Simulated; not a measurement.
# Leakage through MgO between Fe(100) and Fe(100): one more thickness

The current through thinner MgO barriers is known. What leaks through 5 layers at 0.25 V?

**Method.** Plane waves with PAW datasets, PBE; a slab with two metal leads whose outer parts are reservoirs, with density and current solved under bias (Landauer, 300 K). The MgO is strained to the lead's lattice, the interfaces are relaxed in a short slab (PBE+D3(BJ)), and bulk layers are laid on. Moments are parallel.

The runs, with one result withheld:

```
layers of MgO  cell length (Å)  drop between the leads' cuts at 0.25 V (V)  current density at 0.25 V (A/m²)
            1            59.58                                       0.229                         4.64×10¹³
            2            61.70                                       0.247                         9.00×10¹²
            3            63.86                                       0.249                         1.73×10¹²
            4            66.00                                       0.250                         3.04×10¹¹
            5            68.16                                       0.250                                 ?
```

**Estimate by hand.**

Deep in a barrier the current should fall by a fixed factor for each layer; the steps shown give 5.2, 5.2 and 5.7 per layer. A straight line through ln J for 2, 3 and 4 layers has the slope −1.695 per layer, a factor of 5.4; with about 2.15 Å per layer that is β = 0.79 Å⁻¹. Then J = exp(33.232 − 1.695 × 5). Predicted: 5.66×10¹⁰ A/m².

Check against the run:

5.85×10¹⁰ A/m², so the prediction is 3.2 % too low. From 4 to 5 layers the current falls by 5.2 per layer, against the fitted 5.4.

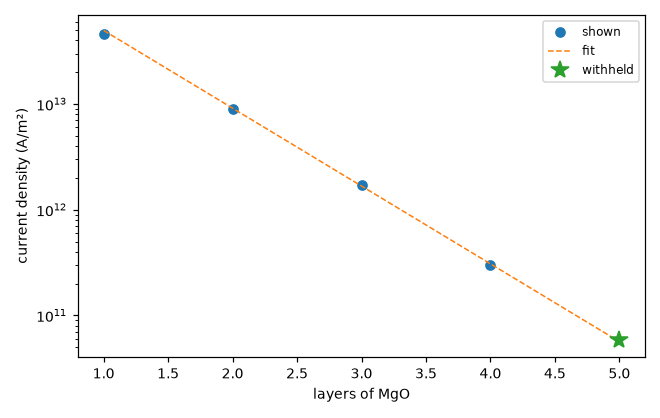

Current density against thickness.

**Limits.** On every other k-point the currents of these runs, at any bias, move by up to 4.1 %. A semilocal functional makes the barrier's gap too small; each thickness has its own relaxed interfaces.

Wall times in the study that this comes from, which may hold more runs than are used here (cutoff 420 eV), on shared hosts:

| run | level | formula | atoms | k-mesh | hardware | wall time |
| --- | --- | --- | --- | --- | --- | --- |
| relaxation of atoms | PBE+D3(BJ), spin-polarised | Mg3Fe8O3 | 14 | 9×9×1 | 4 threads of Arm Neoverse V1 | 8 min |
| SCF and current under bias | PBE, spin-polarised | Mg3Fe31O3 | 37 | 7×7×1 | 4 threads of Arm Neoverse V1 | 88 min |
| relaxation of atoms | PBE+D3(BJ), spin-polarised | MgFe8O | 10 | 9×9×1 | 4 threads of Arm Neoverse V2 | 3.5 min |
| SCF and current under bias | PBE, spin-polarised | MgFe31O | 33 | 7×7×1 | 4 threads of Arm Neoverse V2 | 80 min |
| relaxation of atoms | PBE+D3(BJ), spin-polarised | Mg5Fe8O5 | 18 | 9×9×1 | 4 threads of Arm Neoverse V1 | 15 min |
| SCF and current under bias | PBE, spin-polarised | Mg5Fe31O5 | 41 | 7×7×1 | 4 threads of Arm Neoverse V1 | 1.7 h |
| relaxation of atoms | PBE+D3(BJ), spin-polarised | MgFe4O | 12 | 9×9×1 | 4 threads of Arm Neoverse V1 | 13 min |
| SCF and current under bias | PBE, spin-polarised | Mg2Fe31O2 | 35 | 7×7×1 | 4 threads of Arm Neoverse V1 | 1.6 h |
| relaxation of atoms | PBE+D3(BJ), spin-polarised | MgFe2O | 16 | 9×9×1 | 4 threads of Arm Neoverse V1 | 11 min |
| SCF and current under bias | PBE, spin-polarised | Mg4Fe31O4 | 39 | 7×7×1 | 4 threads of Arm Neoverse V1 | 1.6 h |

[Logs are printed without paths, hosts, clocks, repeated set-up lines and the standing remarks that a program may print on its own settings, such as how far it seeks lower states.]
